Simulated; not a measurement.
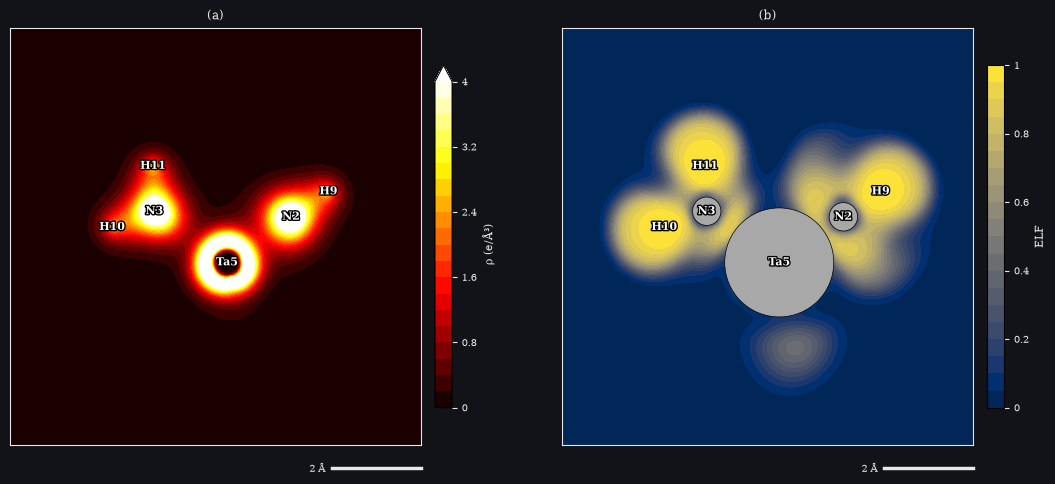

The picture shows: CH8N3Ta (SMILES [CH3][Ta](=[NH])([NH2])[NH2]). (a) electron density; (b) electron localisation function on the plane of atoms Ta5, N3 and H11. Grey discs cover the atomic cores in the ELF map.

Geometry: PBE0-D4/def2-SVP; core potentials replace the inner electrons of Ta.

All numbers below come from isolated molecule in a Gaussian basis; Kohn-Sham density functional theory, functional PBE0.

The calculation's input:

```
crystal:
  periodic: [false, false, false]
  atoms:
    - symbol: C
      position_ang: [-1.390028, 0.714590, -0.967544]
    - symbol: N
      position_ang: [-0.552399, -0.857071, 1.647214]
    - symbol: "N"
      position_ang: [1.249534, -1.356790, -0.788630]
    - symbol: N
      position_ang: [1.225430, 1.552704, 0.968055]
    - symbol: Ta
      position_ang: [0.225063, -0.031437, 0.290095]
    - symbol: H
      position_ang: [-2.035482, 1.420519, -0.418359]
    - symbol: H
      position_ang: [-0.989376, 1.246275, -1.851317]
    - symbol: H
      position_ang: [-2.028448, -0.106774, -1.333963]
    - symbol: H
      position_ang: [-1.043984, -1.316937, 2.402098]
    - symbol: H
      position_ang: [1.885605, -1.107079, -1.543982]
    - symbol: H
      position_ang: [1.306947, -2.358938, -0.632076]
    - symbol: H
      position_ang: [1.270573, 1.881804, 1.928155]
    - symbol: H
      position_ang: [1.860785, 2.111463, 0.400966]
basis:
  gaussian: {orbitals: def2-SVPD}
hamiltonian: {xc: {name: PBE0}}
output: {forces: true, orbitals: {seedname: orbitals}}
```

Run with:

```sh
dft run input.yaml --threads 2 --pin off --max-ram 6090MiB --events-out events.jsonl --progress --plain --runs-dir runs
```

What do the fields say about this system?

The section cuts through N, Ta and H sites.
Ta–N (1.77 Å): ρ at the midpoint is about 1.5 e/Å³; the ELF peaks at about 0.75 in the valence shell of N, 0.6 Å from its nucleus, and drops to about 0.30 between the two atoms.
N–H (1.01 Å): the density is about 2.8 e/Å³ at the midpoint; the ELF climbs to about 1 towards the hydrogen, as it does in any bond to H (an ordinary covalent bond to hydrogen).
Ta–N (1.99 Å): ρ is about 0.91 e/Å³ halfway; the ELF peaks at about 0.90 in the valence shell of N, 0.6 Å from its nucleus, and is about 0.25 at the midpoint.

The run behind this (13 atoms in its input) took 8.4 s (wall time) on 2 threads of virtual AMD Turin (Zen 5). The host was shared, so the time is rough. The program was a development build.
